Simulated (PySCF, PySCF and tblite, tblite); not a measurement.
# C4H10SeSi: a path driven as ring inversion, and NMR exchange

How fast is ring inversion in C4H10SeSi (`C1C[SiH2]C[Se]C1`), and when do the exchanging lines merge?

Computed with tblite 0.8.0 (tight binding) and PySCF 2.14.0 (DFT, with response routines of our own); each step states its level. Atoms count from 0 throughout.

### 1 The starting structure

16 atoms, charge 0, multiplicity 1; geometry from: force field or distance geometry start.

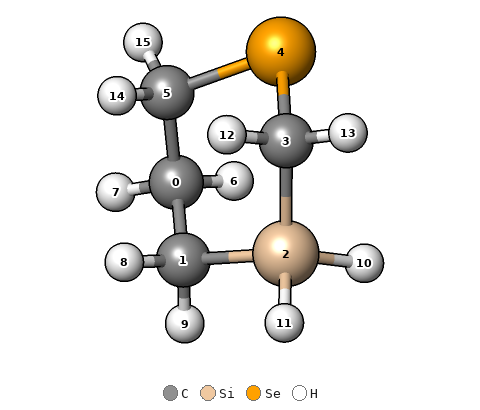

The starting geometry (carbon grey, silicon light orange, selenium orange, hydrogen white), atoms numbered.

### 2 GFN2-xTB relaxation, start minimum

What the job is given:

```
{"job": {"xc": "GFN2-xTB", "basis": "xTB", "kind": "relax"}, "charge": 0, "multiplicity": 1}
C     -1.443000     0.149500    -0.298200
C     -0.781800    -0.966900     0.487500
Si     0.990700    -1.267900    -0.070100
C      1.848700     0.390400    -0.030400
Se     0.883200     1.646800    -1.137100
C     -0.774200     1.512500    -0.105000
H     -1.481700    -0.103500    -1.381900
H     -2.496900     0.240100     0.057200
H     -0.762700    -0.722200     1.580000
H     -1.353800    -1.914300     0.367900
H      0.971400    -1.775000    -1.454500
H      1.647200    -2.223900     0.821500
H      1.877600     0.756400     1.032900
H      2.888400     0.264600    -0.406200
H     -0.564800     1.710900     0.974600
H     -1.456100     2.311500    -0.449500
```

Launch:

```bash
OMP_NUM_THREADS=1 python ens_run.py task.json out
```

This one command runs the whole study; its stages follow in the order run.

Output:

```text
step      E/eV     max force
  0    -504.69860    1.464
  1    -504.78862    0.484
  2    -504.81673    0.363
  3    -504.83298    0.332
  4    -504.84584    0.180
  5    -504.85049    0.147
  6    -504.85449    0.175
  7    -504.85648    0.137
  8    -504.85790    0.077
  9    -504.85903    0.073
 10    -504.86013    0.070
 11    -504.86107    0.074
 12    -504.86173    0.073
 13    -504.86217    0.050
 14    -504.86250    0.046
 15    -504.86285    0.058
 16    -504.86332    0.075
 17    -504.86394    0.074
 18    -504.86459    0.060
 19    -504.86504    0.041
 20    -504.86529    0.038
 21    -504.86545    0.032
 22    -504.86560    0.032
 23    -504.86574    0.029
 24    -504.86586    0.032
 25    -504.86595    0.034
 26    -504.86603    0.031
 27    -504.86611    0.024
 28    -504.86618    0.025
 29    -504.86623    0.022
 30    -504.86626    0.017
 31    -504.86629    0.017
 32    -504.86633    0.014
 33    -504.86635    0.015
 34    -504.86638    0.013
 35    -504.86640    0.012
 36    -504.86642    0.013
 37    -504.86644    0.014
 38    -504.86646    0.013
 39    -504.86648    0.009
 40    -504.86650    0.011
 41    -504.86651    0.016
 42    -504.86653    0.014
 43    -504.86655    0.011
 44    -504.86657    0.011
 45    -504.86658    0.009
 46    -504.86659    0.009
 47    -504.86661    0.011
 48    -504.86662    0.012
 49    -504.86664    0.009
 50    -504.86665    0.007
 51    -504.86666    0.008
 52    -504.86667    0.008
 53    -504.86668    0.009
 54    -504.86668    0.007
 55    -504.86669    0.005
 56    -504.86669    0.005
 57    -504.86670    0.006
 58    -504.86670    0.006
 59    -504.86671    0.005
 60    -504.86671    0.004
 61    -504.86671    0.005
 62    -504.86672    0.004
 63    -504.86672    0.004
 64    -504.86672    0.003
```

Gain 0.168 eV; displacement 0.07 Å root mean square.

### 3 Relaxed scan, ring torsion 2 driven

What the job is given:

```
{"job": {"xc": "GFN2-xTB", "basis": "xTB", "coordinate": [["t", [1, 2, 3, 4], 1.0]], "kind": "drive"}, "charge": 0, "multiplicity": 1}
C     -1.485475     0.147524    -0.288231
C     -0.800758    -0.976230     0.486906
Si     0.991372    -1.295675    -0.072325
C      1.913656     0.367931    -0.010883
Se     0.897754     1.691718    -1.047565
C     -0.812351     1.497297    -0.095324
H     -1.508242    -0.097417    -1.353126
H     -2.523893     0.239446     0.048604
H     -0.820706    -0.731325     1.551561
H     -1.385565    -1.889552     0.369358
H      1.011214    -1.791269    -1.450971
H      1.641854    -2.227015     0.856916
H      2.031272     0.763682     0.998045
H      2.896489     0.314613    -0.474775
H     -0.615777     1.695247     0.961400
H     -1.438443     2.299970    -0.491001
```

Output:

```text
point  coordinate     E/eV
  0    -40.300     -504.84452
  1    -27.100     -504.80083
  2    -13.700     -504.75252
  3     -0.200     -504.71760
  4     13.300     -504.70602
  5     26.800     -504.71761
  6     40.200     -504.74363
  7     53.300     -504.76447
```

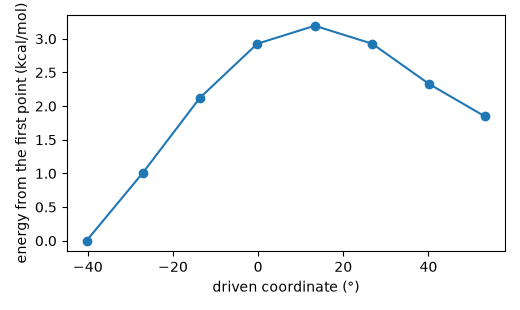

Energy along the scan.

### 4 Relaxed scan, ring torsion 5 driven

What the job is given:

```
{"job": {"xc": "GFN2-xTB", "basis": "xTB", "coordinate": [["t", [4, 5, 0, 1], 1.0]], "kind": "drive"}, "charge": 0, "multiplicity": 1}
C     -1.312964     0.279452    -0.445681
C     -0.874276    -1.061723     0.141252
Si     1.006401    -1.159194     0.456804
C      1.794360     0.243596    -0.556716
Se     1.041857     1.990078    -0.043036
C     -0.820044     1.458566     0.375797
H     -0.953346     0.374136    -1.473530
H     -2.406440     0.317196    -0.483511
H     -1.411993    -1.228176     1.076407
H     -1.185637    -1.857827    -0.536694
H      1.551621    -2.433847    -0.022475
H      1.316550    -0.952683     1.874672
H      2.864602     0.327384    -0.378136
H      1.639985     0.120018    -1.628752
H     -0.873763     1.240888     1.444496
H     -1.406485     2.356783     0.172430
```

Output:

```text
point  coordinate     E/eV
  0     70.100     -504.75178
  1     56.900     -504.73858
  2     43.800     -504.72823
  3     31.000     -504.70064
  4     17.800     -504.68041
  5      4.500     -504.66637
  6     -8.800     -504.67563
  7    -22.000     -504.70198
  8    -34.800     -504.71977
  9    -47.600     -504.71016
 10    -60.600     -504.67462
 11    -74.300     -504.76155
```

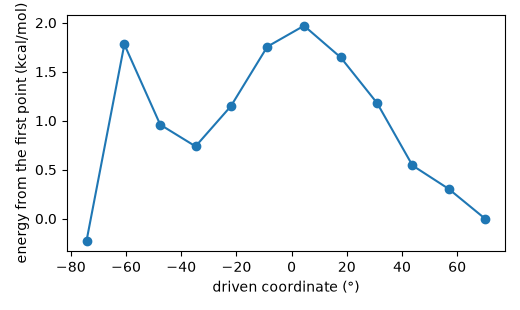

Energy along the scan.

### 5 Relaxed scan, ring torsion 2 driven

What the job is given:

```
{"job": {"xc": "GFN2-xTB", "basis": "xTB", "coordinate": [["t", [1, 2, 3, 4], 1.0]], "kind": "drive"}, "charge": 0, "multiplicity": 1}
C     -1.336586     0.238246     0.402373
C     -0.744287    -1.151122     0.169000
Si     1.132864    -1.113026    -0.178528
C      1.753792     0.586958     0.405358
Se     0.795245     2.039741    -0.517062
C     -0.991535     1.207971    -0.715117
H     -2.426582     0.160181     0.468551
H     -0.985771     0.639609     1.356620
H     -0.955317    -1.771575     1.041247
H     -1.262961    -1.617168    -0.670744
H      1.408245    -1.251217    -1.611836
H      1.828497    -2.146826     0.595349
H      1.621621     0.733253     1.477513
H      2.805319     0.741725     0.171384
H     -1.680161     2.055011    -0.732306
H     -1.023804     0.711850    -1.687331
```

Output:

```text
point  coordinate     E/eV
  0    -44.100     -504.75659
  1    -30.200     -504.72904
  2    -16.200     -504.71242
  3     -2.100     -504.71721
  4     12.000     -504.74913
  5     25.900     -504.79490
  6     39.700     -504.84313
  7     53.200     -504.86597
```

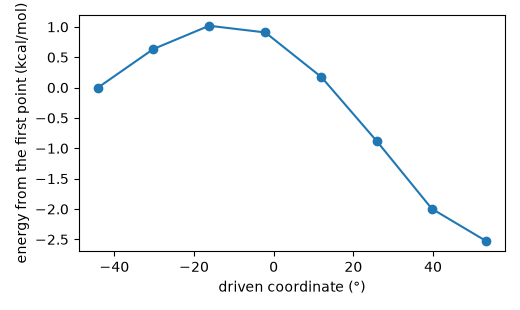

Energy along the scan.

### 6 Nudged elastic band, leg 1

What the job is given:

```
{"job": {"xc": "GFN2-xTB", "basis": "xTB", "kind": "neb"}, "charge": 0, "multiplicity": 1}
C     -1.485475     0.147524    -0.288231
C     -0.800758    -0.976230     0.486906
Si     0.991372    -1.295675    -0.072325
C      1.913656     0.367931    -0.010883
Se     0.897754     1.691718    -1.047565
C     -0.812351     1.497297    -0.095324
H     -1.508242    -0.097417    -1.353126
H     -2.523893     0.239446     0.048604
H     -0.820706    -0.731325     1.551561
H     -1.385565    -1.889552     0.369358
H      1.011214    -1.791269    -1.450971
H      1.641854    -2.227015     0.856916
H      2.031272     0.763682     0.998045
H      2.896489     0.314613    -0.474775
H     -0.615777     1.695247     0.961400
H     -1.438443     2.299970    -0.491001
```

Output:

```text
image   E - E0 / eV
  0       0.0000
  1       0.0352
  2       0.1041
  3       0.1541
  4       0.1508
  5       0.1108
  6       0.0931
```

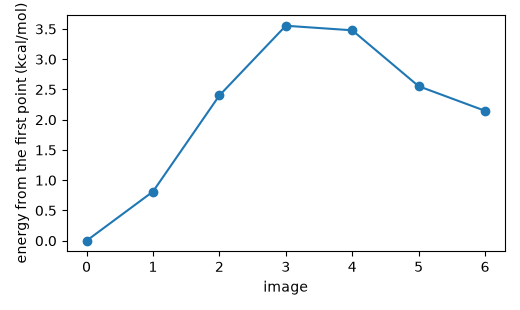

Energy along the band.

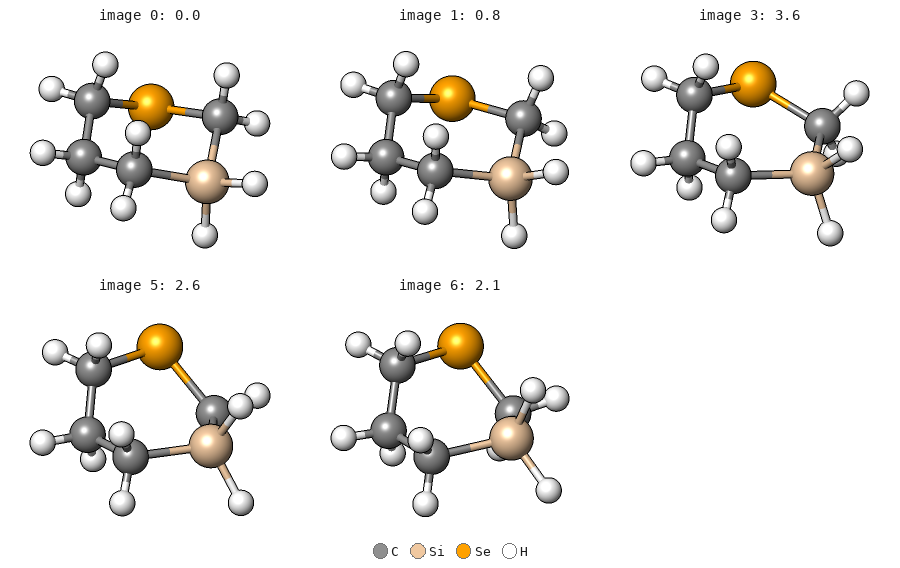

Images along the band, with energies in kcal/mol.

### 7 Saddle search, leg 1

What the job is given:

```
{"job": {"xc": "GFN2-xTB", "basis": "xTB", "kind": "saddle"}, "charge": 0, "multiplicity": 1}
C     -1.430503     0.204910    -0.395882
C     -0.887134    -1.010956     0.347407
Si     1.000524    -1.240396     0.200647
C      1.944057     0.341832    -0.307073
Se     0.892759     1.997670    -0.543156
C     -0.880050     1.504329     0.165869
H     -1.195288     0.133950    -1.460691
H     -2.521661     0.225927    -0.302950
H     -1.176480    -0.929625     1.397716
H     -1.377229    -1.906832    -0.035568
H      1.280290    -2.245392    -0.833955
H      1.524815    -1.665380     1.503827
H      2.731421     0.574267     0.410282
H      2.419727     0.191909    -1.275750
H     -0.823542     1.470215     1.255933
H     -1.501707     2.353572    -0.126654
```

Output:

```text
step      E/eV     max force
  0    -504.71262   0.0479
  1    -504.71202   0.0422
  2    -504.71120   0.0896
  3    -504.71200   0.0169
  4    -504.71201   0.0262
  5    -504.71241   0.0292
  6    -504.71271   0.0050
  7    -504.71271   0.0010
lowest wavenumbers (cm-1): -98.4 75.0 200.3 256.1 270.8 428.7
```

Point group C1; 1 imaginary mode, 98i cm⁻¹, carried by C3, Si2, H13, H12. Steps downhill from it reached both ends.

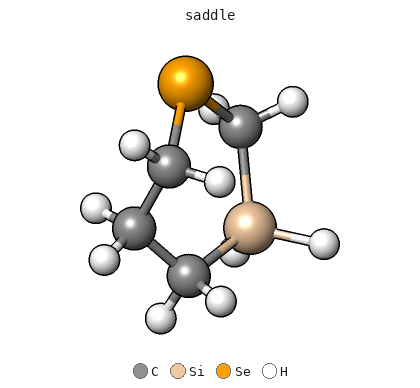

The saddle point.

### 8 Nudged elastic band, leg 2

What the job is given:

```
{"job": {"xc": "GFN2-xTB", "basis": "xTB", "kind": "neb"}, "charge": 0, "multiplicity": 1}
C     -1.312964     0.279452    -0.445681
C     -0.874276    -1.061723     0.141252
Si     1.006401    -1.159194     0.456804
C      1.794360     0.243596    -0.556716
Se     1.041857     1.990078    -0.043036
C     -0.820044     1.458566     0.375797
H     -0.953346     0.374136    -1.473530
H     -2.406440     0.317196    -0.483511
H     -1.411993    -1.228176     1.076407
H     -1.185637    -1.857827    -0.536694
H      1.551621    -2.433847    -0.022475
H      1.316550    -0.952683     1.874672
H      2.864602     0.327384    -0.378136
H      1.639985     0.120018    -1.628752
H     -0.873763     1.240888     1.444496
H     -1.406485     2.356783     0.172430
```

Output:

```text
image   E - E0 / eV
  0       0.0000
  1       0.0316
  2       0.0430
  3       0.0903
  4       0.1070
  5       0.0820
  6       0.0498
```

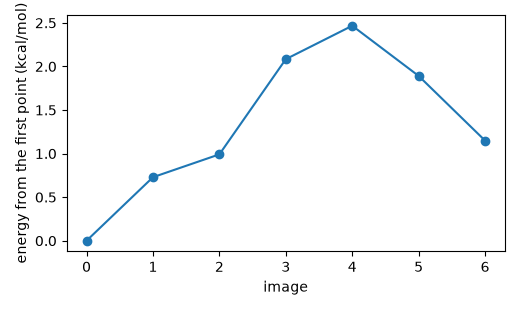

Energy along the band.

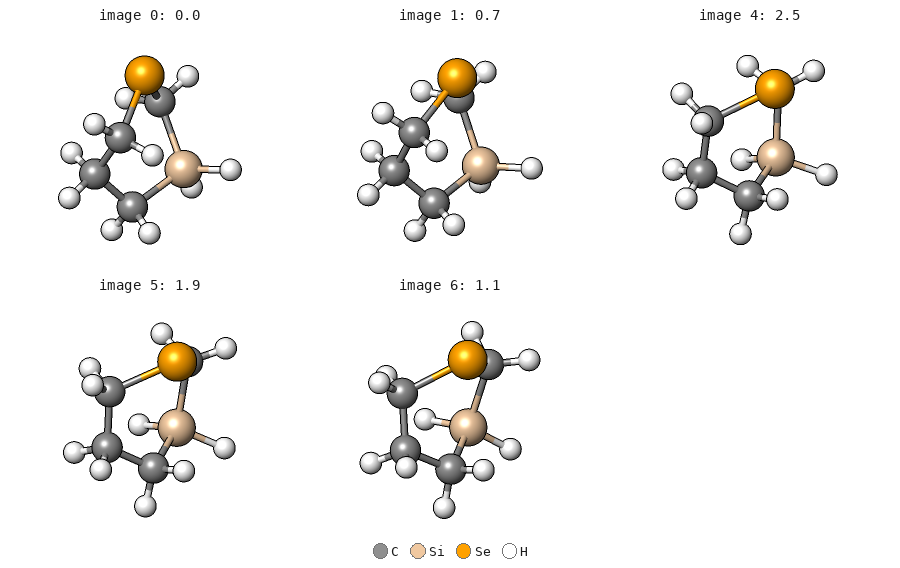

Images along the band, with energies in kcal/mol.

### 9 Saddle search, leg 2

What the job is given:

```
{"job": {"xc": "GFN2-xTB", "basis": "xTB", "kind": "saddle"}, "charge": 0, "multiplicity": 1}
C     -1.451825     0.073483    -0.273311
C     -0.754805    -1.014446     0.542920
Si     1.052708    -1.285587     0.008818
C      1.864910     0.439510    -0.072220
Se     0.762712     1.697512     0.955592
C     -0.873089     1.489244    -0.122121
H     -1.414931    -0.210213    -1.328858
H     -2.506243     0.107394     0.014883
H     -0.792866    -0.737869     1.599043
H     -1.321227    -1.940684     0.440077
H      1.104337    -1.879689    -1.333992
H      1.748003    -2.108619     1.001144
H      2.854050     0.456761     0.381343
H      1.948321     0.840145    -1.082558
H     -1.586684     2.155827     0.367063
H     -0.633373     1.917233    -1.097822
```

Output:

```text
step      E/eV     max force
  0    -504.66661   0.0556
  1    -504.66646   0.0220
  2    -504.66650   0.0022
lowest wavenumbers (cm-1): -94.2 121.7 189.7 214.4 250.2 404.6
```

Point group C1; 1 imaginary mode, 94i cm⁻¹, carried by C5, C0, H15, H14. Steps downhill from it reached both ends.

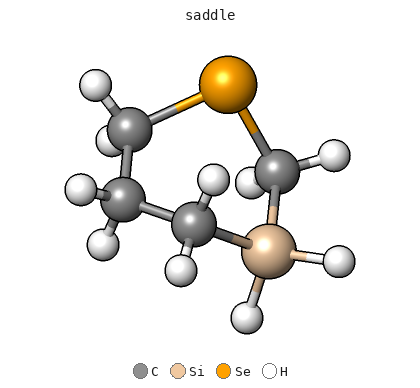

The saddle point.

### 10 Nudged elastic band, leg 3

What the job is given:

```
{"job": {"xc": "GFN2-xTB", "basis": "xTB", "kind": "neb"}, "charge": 0, "multiplicity": 1}
C     -1.592910     0.068630    -0.050848
C     -0.714047    -1.031664     0.551365
Si     1.020456    -1.142772    -0.220036
C      1.889718     0.504393     0.218832
Se     0.584752     1.840137     0.851114
C     -0.838105     1.343575    -0.415532
H     -2.066888    -0.303329    -0.963570
H     -2.390058     0.311420     0.656510
H     -0.582743    -0.823639     1.616432
H     -1.241851    -1.982933     0.484967
H      0.948664    -1.282002    -1.680885
H      1.766237    -2.257205     0.370160
H      2.606852     0.385877     1.029377
H      2.414477     0.943614    -0.629666
H     -1.517057     2.196707    -0.463246
H     -0.336137     1.244340    -1.380420
```

Output:

```text
image   E - E0 / eV
  0       0.0000
  1       0.0193
  2       0.0509
  3       0.0558
  4       0.0032
  5      -0.0343
  6      -0.0498
```

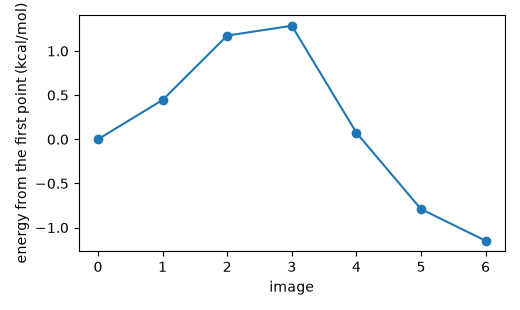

Energy along the band.

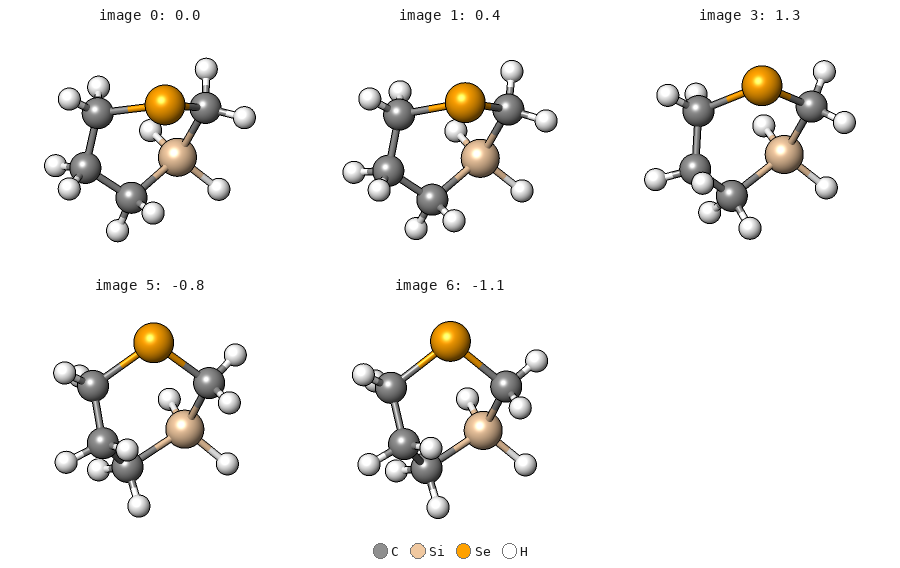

Images along the band, with energies in kcal/mol.

### 11 Saddle search, leg 3

What the job is given:

```
{"job": {"xc": "GFN2-xTB", "basis": "xTB", "kind": "saddle"}, "charge": 0, "multiplicity": 1}
C     -1.561037     0.168829     0.209910
C     -0.756128    -1.133678     0.352824
Si     1.074385    -1.076461    -0.177006
C      1.899727     0.573609     0.301024
Se     0.637315     2.086209     0.362158
C     -0.880651     1.268322    -0.590930
H     -2.518861    -0.047549    -0.271907
H     -1.786661     0.569937     1.200847
H     -0.803191    -1.463317     1.391608
H     -1.237988    -1.922775    -0.226558
H      1.189652    -1.247357    -1.633042
H      1.798970    -2.149314     0.511808
H      2.351642     0.521919     1.290662
H      2.681934     0.840107    -0.409042
H     -1.574442     2.096069    -0.756421
H     -0.514666     0.915451    -1.555936
```

Output:

```text
step      E/eV     max force
  0    -504.66800   0.0221
  1    -504.66738   0.0781
  2    -504.66772   0.0220
  3    -504.66754   0.0391
  4    -504.66753   0.0633
  5    -504.66793   0.0687
  6    -504.66822   0.0122
  7    -504.66823   0.0000
lowest wavenumbers (cm-1): -95.8 82.7 209.8 221.7 264.5 413.9
```

Point group C1; 1 imaginary mode, 96i cm⁻¹, carried by C1, H8, H9, C0. Steps downhill from it reached both ends.

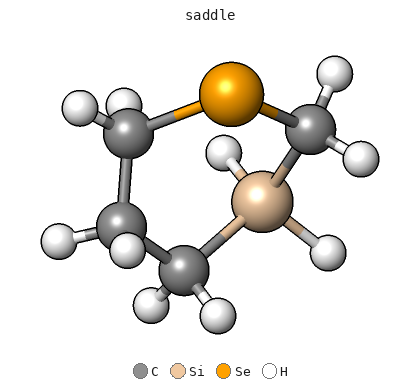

The saddle point.

### 12 Shieldings, start: PBE0/pcSseg-1

What the job is given:

```
{"job": {"kind": "nmr", "xc": "PBE0", "basis": "pcSseg-1", "pop": false}, "charge": 0, "multiplicity": 1}
C     -1.485475     0.147524    -0.288231
C     -0.800758    -0.976230     0.486906
Si     0.991372    -1.295675    -0.072325
C      1.913656     0.367931    -0.010883
Se     0.897754     1.691718    -1.047565
C     -0.812351     1.497297    -0.095324
H     -1.508242    -0.097417    -1.353126
H     -2.523893     0.239446     0.048604
H     -0.820706    -0.731325     1.551561
H     -1.385565    -1.889552     0.369358
H      1.011214    -1.791269    -1.450971
H      1.641854    -2.227015     0.856916
H      2.031272     0.763682     0.998045
H      2.896489     0.314613    -0.474775
H     -0.615777     1.695247     0.961400
H     -1.438443     2.299970    -0.491001
```

Output:

```text
coarse grid: 59184 points
cycle   1  E = -2848.5676006414  dE = -5.702e-01  |g| = 7.413e-01  |ddm| = 3.707e+00
cycle   2  E = -2848.5584698120  dE =  9.131e-03  |g| = 5.653e-01  |ddm| = 6.997e-01
cycle   3  E = -2848.6038132720  dE = -4.534e-02  |g| = 1.689e-01  |ddm| = 5.380e-01
cycle   4  E = -2848.6108968050  dE = -7.084e-03  |g| = 3.258e-02  |ddm| = 1.967e-01
cycle   5  E = -2848.6111623222  dE = -2.655e-04  |g| = 8.577e-03  |ddm| = 3.892e-02
cycle   6  E = -2848.6111807022  dE = -1.838e-05  |g| = 1.642e-03  |ddm| = 8.370e-03
cycle   7  E = -2848.6111812816  dE = -5.793e-07  |g| = 3.793e-04  |ddm| = 1.948e-03
final grid: 123552 points
cycle   8  E = -2848.6111946389  dE = -7.547e-08  |g| = 4.443e-04  |ddm| = 2.402e-03
cycle   9  E = -2848.6111946025  dE =  3.633e-08  |g| = 5.942e-04  |ddm| = 9.887e-04
cycle  10  E = -2848.6111946824  dE = -7.992e-08  |g| = 6.021e-05  |ddm| = 5.511e-04
cycle  11  E = -2848.6111946834  dE = -9.873e-10  |g| = 9.442e-06  |ddm| = 7.709e-05
converged SCF energy = -2848.6111946834

GIAO shielding tensors (ppm)
atom      isotropic    diamagn.    paramagn.     s11        s22        s33       span
  0 C      154.037     245.999     -91.962    135.835    158.716    167.561     31.725
  1 C      174.065     250.829     -76.764    157.640    179.362    185.193     27.553
  2 Si     401.238     878.495    -477.256    373.790    406.984    422.941     49.150
  3 C      177.089     251.505     -74.416    157.368    182.655    191.245     33.877
  4 Se    1581.889    2997.767   -1415.878   1256.369   1498.468   1990.829    734.460
  5 C      150.645     246.702     -96.056    143.181    148.917    159.838     16.657
  6 H       29.754      30.101      -0.346     26.640     28.226     34.397      7.757
  7 H       29.223      29.374      -0.151     23.288     27.549     36.832     13.544
  8 H       30.987      31.037      -0.050     27.403     28.567     36.991      9.589
  9 H       30.714      29.753       0.960     25.711     27.759     38.671     12.960
 10 H       27.413      28.337      -0.924     24.179     25.257     32.804      8.625
 11 H       27.342      28.223      -0.881     23.754     24.530     33.742      9.988
 12 H       29.629      30.232      -0.603     23.776     27.619     37.491     13.715
 13 H       30.499      29.264       1.235     24.498     27.356     39.643     15.145
 14 H       29.181      30.335      -1.155     23.774     28.195     35.573     11.799
 15 H       29.343      29.442      -0.100     22.901     27.690     37.437     14.536
```

It took 26 s on 1 thread of Intel Xeon at 2.60GHz, shared host; peak memory 0.78 GiB.

Key values: HOMO -5.96 eV, LUMO 0.33 eV; dipole 1.59 D.

(Part 1 of 3 ends here.)
